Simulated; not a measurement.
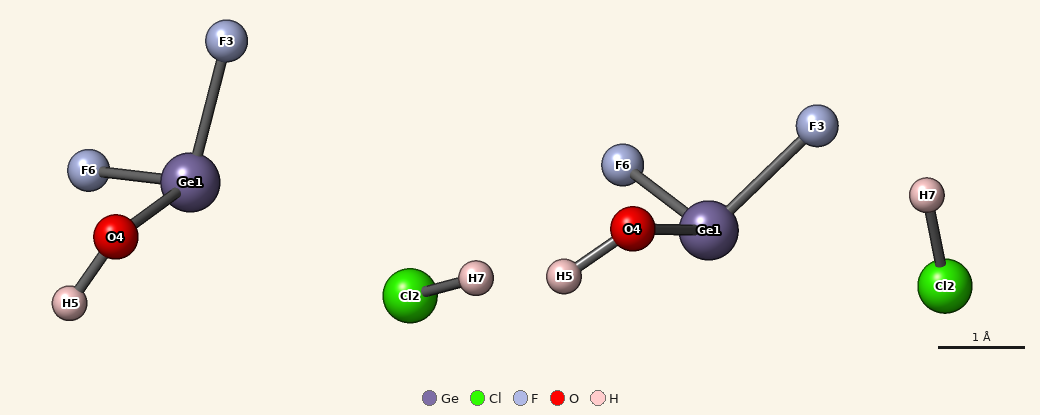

Two geometries of GeH2OClF2 (multiplicity 2), drawn at one scale. One is the start of a relaxation, the other its converged end. Style: ball-and-stick. Shown at a tilt.

The calculation used UKS PBE/def2-SVP. Set-up: collinear spin; force threshold 0.03 eV/Å; at most 50 steps.

Which geometry has the lower energy?

The right one is the relaxed one. The run was meant to prepare an end point of a later path (reaction) calculation, from a guessed geometry; whether the relaxed structure still is that end point isn't judged here. The energy falls by 4.80 kcal/mol in 15 accepted moves (16 points after the start). Largest force component: 0.91 eV/Å at the start, 0.019 eV/Å at the end. The line search rejected the trial step at point 1 of the run, counted from 0. The largest move after the best rigid fit is that of F3, 1.31 Å. By element the largest moves are F 1.31 Å, H 1.26 Å, Ge 0.57 Å, Cl 0.33 Å, O 0.10 Å. Among the contacts that change: Ge1–Cl2 3.420 → 3.191 Å, Ge1–F3 1.762 → 1.789 Å, Cl2–H7 1.339 → 1.315 Å, Ge1–O4 1.807 → 1.803 Å. Among the angles between lasting bonds that change: F3–Ge1–O4 104.0° → 100.5°, F3–Ge1–F6 105.9° → 103.5°. Cost: 13 s on 4 threads of AMD EPYC 9R45 96-Core Processor (Zen 5), with other jobs on the host, peak memory 0.19 GiB.

Limits of the set-up: the start holds two separate molecules, 3.4 Å apart at their closest, whose relative position is a soft coordinate and is computed without a dispersion correction.
